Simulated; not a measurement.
# Counting the atoms in a cell of SnI₂

SnI₂ (space group Fm3̄m, No. 225), a = 7.606 Å. Cell and atoms were relaxed with LDA.

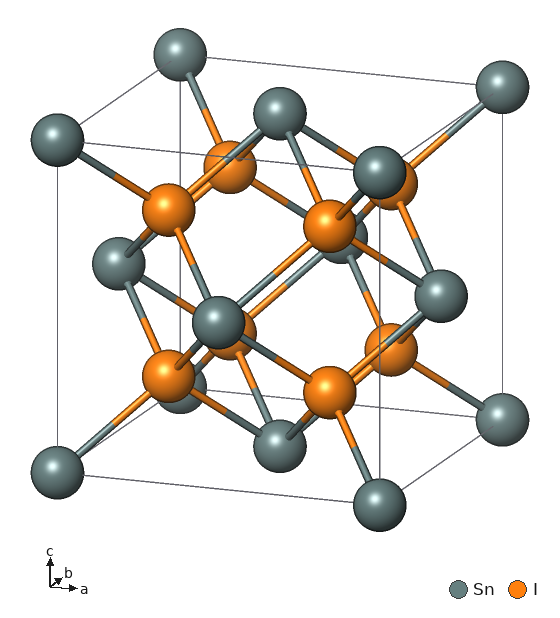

The picture shows more atoms than one cell owns: a corner is shared by eight cells, an edge by four and a face by two. That gives:

| element | place | drawn | share of each | atoms |
| --- | --- | --- | --- | --- |
| Sn | at a corner | 8 | 1/8 | 1 |
| Sn | on a face | 6 | 1/2 | 3 |
| I | inside | 8 | 1 | 8 |

So the cell holds 4 Sn and 8 I, which is four formula units of SnI₂.

Its volume is 439.98 Å³ and the atoms in it weigh 1490.08 u, so the density is 1490.08 × 1.6605 / 439.98 = 5.62 g/cm³.

This arrangement was built for the calculation; it isn't taken from a measured crystal.

Measured cost: 4.3 s on 8 threads of Arm Neoverse V2, shared host (cell relaxation, LDA, SnI2, 3 atoms, k-mesh 12×12×12, cutoff 420 eV).
